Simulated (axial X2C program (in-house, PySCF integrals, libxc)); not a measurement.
**OsO⁺: relativistic diatomic calculation**

- system: OsO⁺, single determinant with M_S = 5/2 and |Λ| = 0.
- method: PBE0, spin-free X2C-1e, Os dyall-cv3z, O dyall-av3z (cores contracted) (axial X2C program (in-house, PySCF integrals, libxc))

**Input**
```
{"zs": [76, 8], "q": 1, "bas": ["dyall-cv3z", "dyall-av3z"], "levels": ["PBE0", "HF", "BLYP"], "cc": true, "r0": 1.73, "thr": -2.0, "nmax": 90, "npts": 10, "nst": 2, "ntry": 6}
```

The line is the task of a batch: nuclear charges, charge, bases, the levels to run, a first guess of the distance and further settings. This report covers PBE0 without spin-orbit coupling. The log is that of the reference distance 1.656 Å, started from orbitals converged before.

The run was one of a batch that the task file lists, launched with:
```bash
python <driver script> task.json out
```

**Log**
```
spin-free X2C-1e  PBE0
basis functions 232  fitting functions 1164  grid points 5074
iter        total energy     max residual
   1     -17330.382602147     2.79e-05
   2     -17330.382602158     1.46e-05
   3     -17330.382602159     1.76e-05
converged
one-electron -24129.00982712  Coulomb 6957.25811972  exact exchange -86.84060050  xc functional -266.07757943  nuclear repulsion 194.28728517
```

**The points of the curve**

```
R (Å)    E (hartree)  dipole (D; origin at the first atom, positive when the second is positive)  highest filled (eV)  lowest empty (eV)
1.606  −17330.373597                                                                       −1.91               −14.53             −11.24
1.656  −17330.382602                                                                       −2.08               −14.71             −11.19
1.714  −17330.385346                                                                       −2.22               −14.91             −11.13
1.772  −17330.381934                                                                       −2.32               −15.08             −11.07
1.846  −17330.371348                                                                       −2.38               −15.28             −10.98
```

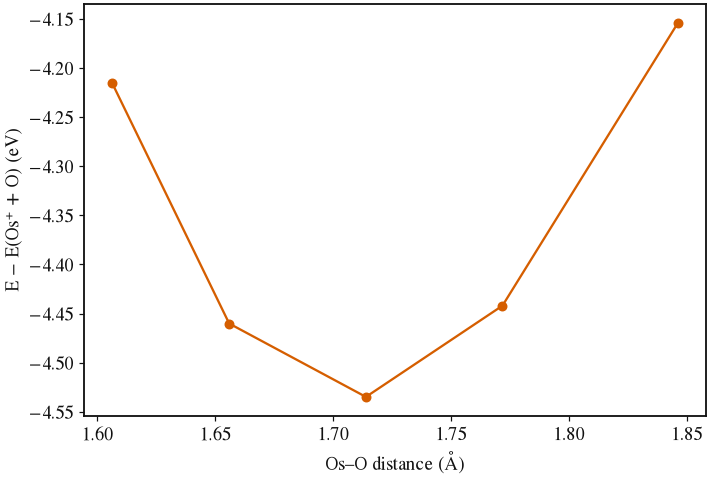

**Figure 1.** Energy at 5 bond lengths, for one set of occupations held fixed; the line joins the points. A polynomial of degree 3 through 5 points gives rₑ = 1.708 Å, ωₑ = 971.0 cm⁻¹ and Bₑ = 0.3915 cm⁻¹. The minimum lies 4.54 eV below Os⁺ + O, each computed as one determinant at the same level.

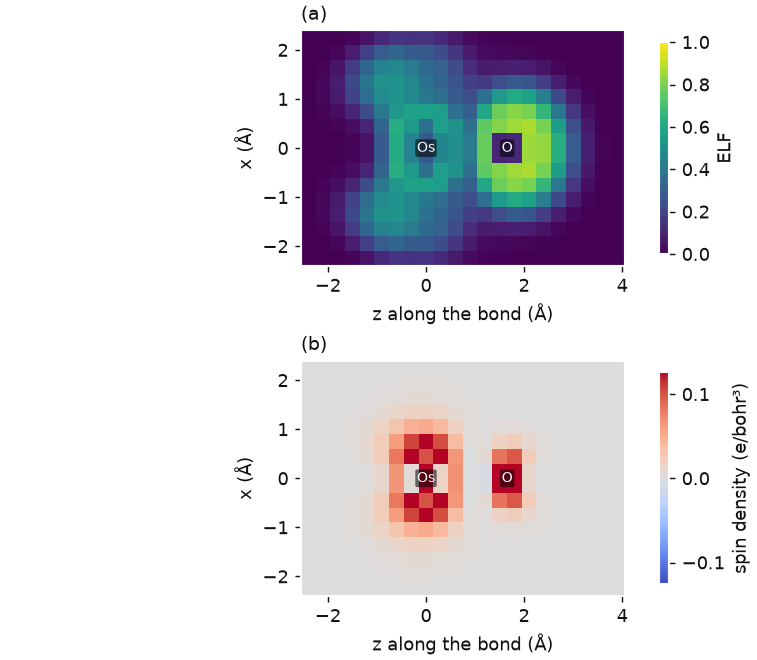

**Figure 2.** (a) electron localisation function; (b) spin density, in a plane that holds the axis, at 1.66 Å, on points 0.3 Å apart (one half computed, the other mirrored); the structure near the nuclei is finer than these points.

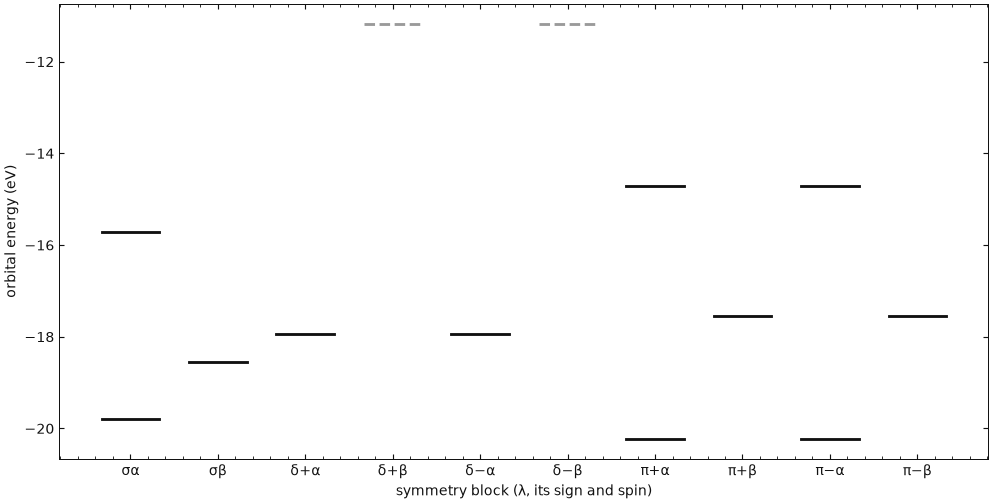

**Figure 3.** Orbital energies near the frontier at 1.66 Å, filled (solid) and empty (dashed); a label such as π−α means λ = −1 and α spin. The highest filled orbital (π−α; 45 % Os d, 38 % O p) lies at −14.71 eV, the lowest empty one (δ+β; 98 % Os d) at −11.19 eV.

**Results in brief**

```
                    quantity                                                                  value
                     outcome                                                              converged
              bond length rₑ                                                                1.708 Å
                          ωₑ                                                             971.0 cm⁻¹
       energy at the minimum                                                   −17330.38538 hartree
   depth below the fragments                                                                4.54 eV
largest ⟨S²⟩ along the curve                                                                   8.77
                    hardware  1 thread of AMD EPYC (Zen 3), 24 GiB of memory available, shared host
                   wall time                                                                   11 s
                 peak memory                                                               0.85 GiB
```

**Notes**

Limits: 5 of the 10 points asked for were kept.
